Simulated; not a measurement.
## Electronic structure of C2H6B2FLi in real space

The calculation's input:

```
crystal:
  periodic: [false, false, false]
  atoms:
    - {symbol: C, position_ang: [1.098071, 0.053825, 0.291390]}
    - {symbol: C, position_ang: [2.572806, 2.328824, 0.966549]}
    - {symbol: B, position_ang: [0.950367, -1.302189, -0.301950]}
    - {symbol: B, position_ang: [2.301740, 0.794648, 0.807884]}
    - {symbol: F, position_ang: [3.393381, -0.016898, 1.278008]}
    - {symbol: Li, position_ang: [2.226780, -1.363905, 1.399363]}
    - {symbol: H, position_ang: [0.248771, 0.723055, 0.099191]}
    - {symbol: H, position_ang: [1.803090, -2.191517, -0.107761]}
    - {symbol: H, position_ang: [0.015539, -1.678290, -0.965886]}
    - {symbol: H, position_ang: [1.714200, 2.946313, 0.666136]}
    - {symbol: H, position_ang: [2.839603, 2.578299, 2.009083]}
    - {symbol: H, position_ang: [3.440995, 2.622586, 0.349552]}
basis:
  gaussian:
    orbitals: def2-TZVPD
total_charge: 0
hamiltonian:
  xc: {name: PBE0}
output: {forces: true, orbitals: {seedname: orbitals}}
```

Run with:

```sh
dft run input.yaml --threads 2 --pin off --max-ram 4350MiB --events-out events.jsonl --progress --plain --runs-dir runs
```

Geometry: B3LYP-D3(BJ)/def2-SVP.

Level of theory: isolated molecule in a Gaussian basis; Kohn-Sham density functional theory, functional PBE0.

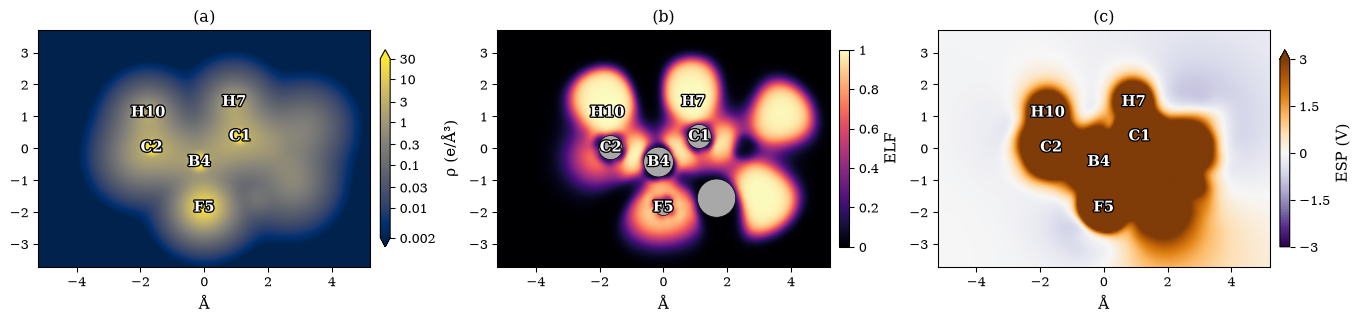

Figure 1. (a) total electron density; (b) electron localisation function; (c) molecular electrostatic potential on the plane of atoms B4, C2 and H10. Grey discs cover the atomic cores in the ELF map.

### What does the map show?

- The plane passes through C, B, F and H nuclei.
- B–F (1.44 Å): ρ is about 1.6 e/Å³ halfway; the ELF peaks at about 0.85 between the atoms, as expected for a polar covalent bond.
- C–B (1.50 Å): the density is about 1.6 e/Å³ at the midpoint; the ELF peaks at about 0.95 between the atoms: a covalent bond.
- C–H (1.10 Å): ρ is about 1.9 e/Å³ halfway; the ELF climbs to about 1 towards the hydrogen, as it does in any bond to H (an ordinary covalent bond to hydrogen).
- C–B (1.57 Å): ρ is about 1.4 e/Å³ halfway; the ELF peaks at about 1 between the atoms; localised, covalent bonding.
- In this plane, outside the dense part of the molecule, the potential is most negative (−0.9 V) near H9, which lies off the plane.

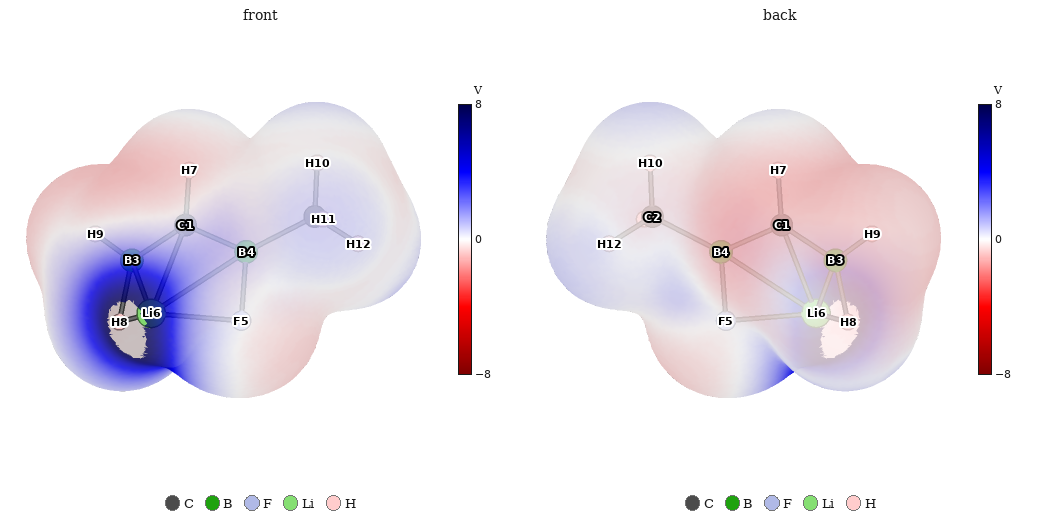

Figure 2. The electrostatic potential painted on the density surface at 0.002 e/bohr³, seen from the front and from behind; red is negative and blue positive.

### Where is the surface potential most negative and most positive?

The most negative region (about −1.1 V) lies over C1, the most positive (about +7.4 V) over Li6.

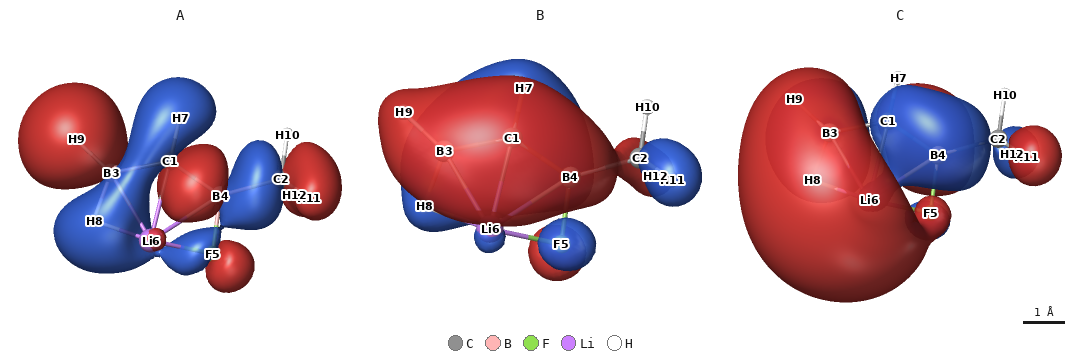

Figure 3. Three frontier orbitals at ±0.05 Å⁻³ᐟ² (blue and red are the two phases), in no order.

### Which picture is the HOMO−1, the HOMO and the LUMO?

A is the HOMO−1 (−8.35 eV). It lies mainly on B3 (about 20 %), H9 (about 20 %), C1 (about 20 %), B4 (about 10 %), H8 (about 5 %) and C2 (about 5 %). B is the HOMO (−6.61 eV). It lies mainly on C1 (about 45 %), B3 (about 20 %) and B4 (about 15 %). C is the LUMO (−0.93 eV). Its weight (Hirshfeld) is mainly on Li6 (about 35 %), B3 (about 25 %), B4 (about 15 %) and C1 (about 10 %).

### What is the HOMO–LUMO gap?

5.68 eV between the orbital energies.

The run behind this (12 atoms in its input) took 9 s on 2 threads of Intel Xeon at 2.7 GHz. The host was shared, and the program was a development build.
